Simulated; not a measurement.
## Electronic structure of AlCl$_{2}$FH$_{2}$O in real space

The calculation's input:

```
crystal:
  periodic: [false, false, false]
  atoms:
    - { symbol: Al, position_ang: [0.156617, -0.515141, -0.507055] }
    - { symbol: Cl, position_ang: [0.129405, 0.002524, 2.876982] }
    - { symbol: Cl, position_ang: [1.885187, 0.501617, -1.01461] }
    - { symbol: F, position_ang: [-1.330524, 0.030199, -0.981074] }
    - { symbol: O, position_ang: [0.284289, -2.059493, 0.301723] }
    - { symbol: H, position_ang: [-0.473165, -2.652699, 0.324376] }
    - { symbol: H, position_ang: [0.37079, -1.189008, 2.325557] }
basis:
  gaussian: { orbitals: def2-SVP }
hamiltonian:
  xc: pbe0
relax:
  f_tol: 0.03
  max_steps: 50
output:
  orbitals: {}
```

Launched as:

```sh
dft run input.yaml --threads 2 --pin off --max-ram 3072MiB --backend cpu --events-out ev --progress --plain --runs-dir out
```

The fields are those of the run's last geometry, not of the input's.

These are results of RKS PBE0/def2-SVP, not measurements.

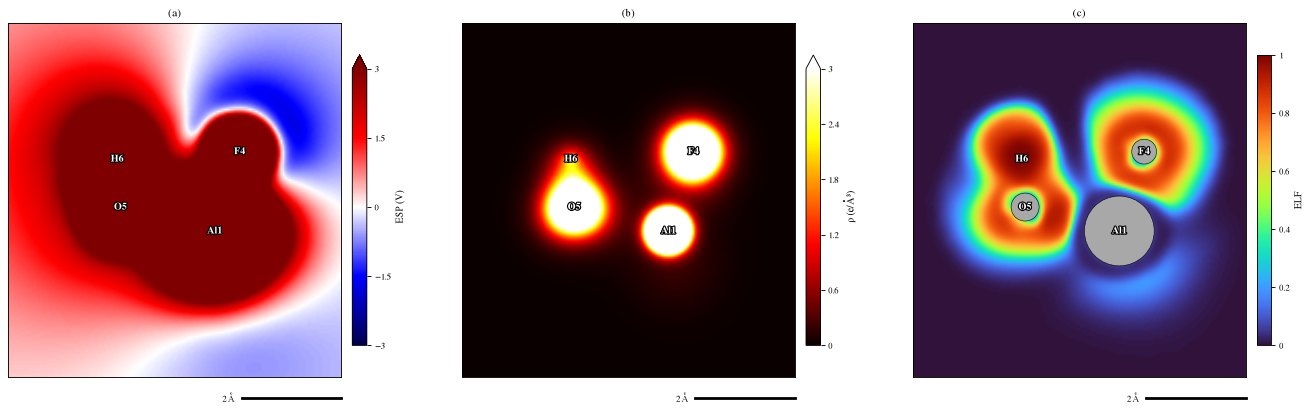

Figure 1. (a) electrostatic potential; (b) total electron density; (c) ELF on the plane of atoms F4, Al1 and O5. Grey discs cover the atomic cores in the ELF map.

Q: Read the bonding off the picture.

A:
- Atoms in the plane: Al, F, O and H.
- Al–F (1.67 Å): ρ is about 0.78 e/Å³ halfway; the ELF peaks at about 0.85 in the valence shell of F, 0.6 Å from its nucleus, and is about 0.30 at the midpoint.
- Al–O (1.96 Å): ρ is about 0.47 e/Å³ halfway; the ELF peaks at about 0.90 in the valence shell of O, 0.7 Å from its nucleus, and is about 0.55 at the midpoint.
- O–H (0.97 Å): the density is about 3.7 e/Å³ at the midpoint; the ELF climbs to about 1 towards the hydrogen, as it does in any bond to H (an ordinary covalent bond to hydrogen).
- The ELF also peaks beside F4, away from the bonds: lone-pair regions.
- In this plane, outside the dense part of the molecule, the potential is most negative (−1.7 V) near F4.

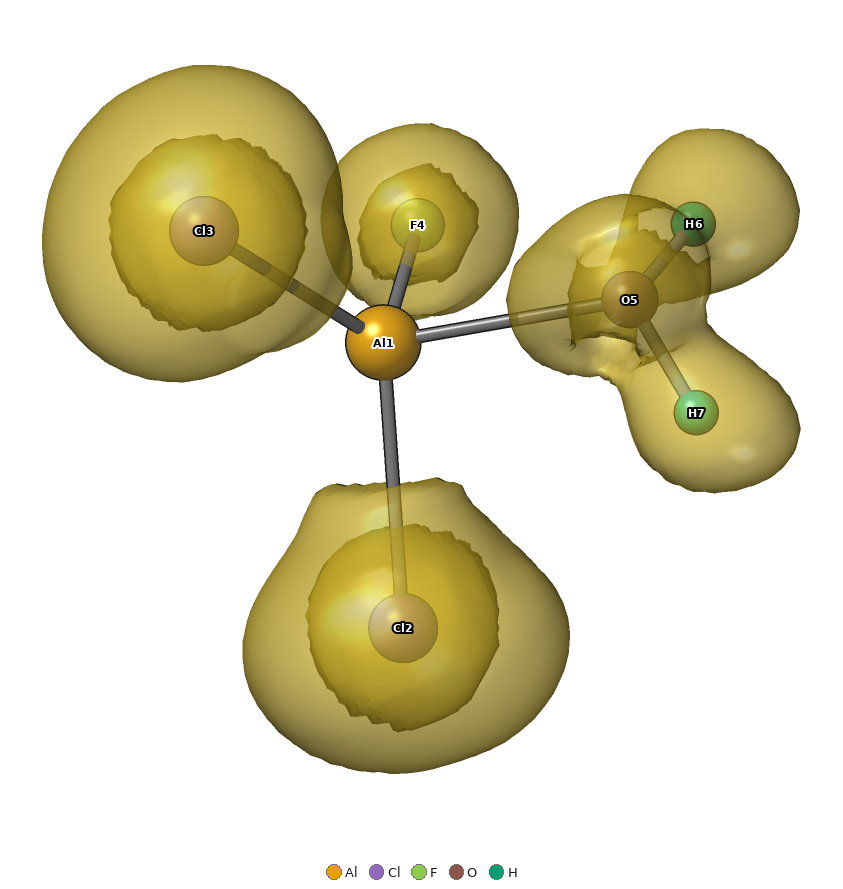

Figure 2. Isosurface of the electron localisation function at 0.8 (yellow), seen across its widest extent. Core shells and regions of very low density are left out.

Q: Where are the electrons localised?

A: The ELF exceeds this value in two regions on Cl in which the atom's valence shell and bonds are merged, one region wrapped around F (its valence shell) and one joined region spread over several atoms (H, O), in which their bonds and any lone pairs are merged.

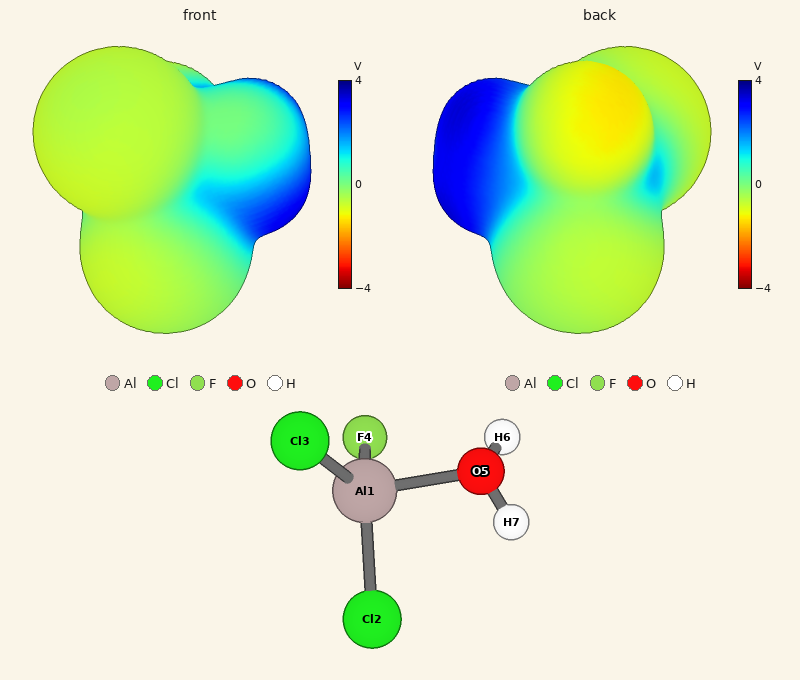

Figure 3. The molecular electrostatic potential painted on the density surface at 0.001 e/bohr³, seen from the front and from behind; red is negative and blue positive. The bare structure is drawn below in the same view.

Q: Where is the surface potential most negative and most positive?

A: The most negative region (about −1.3 V, or −30 kcal/mol for a unit charge) lies over F4, the most positive (about +3.3 V, or +76 kcal/mol for a unit charge) over H6 and H7.

Time and hardware: the PBE0/def2-SVP relaxation behind this (7 atoms in its input) took 56 s (wall time) on 2 threads of Arm Neoverse V1, with a peak memory of 0.19 GiB. The host was shared, and the program was a development build.
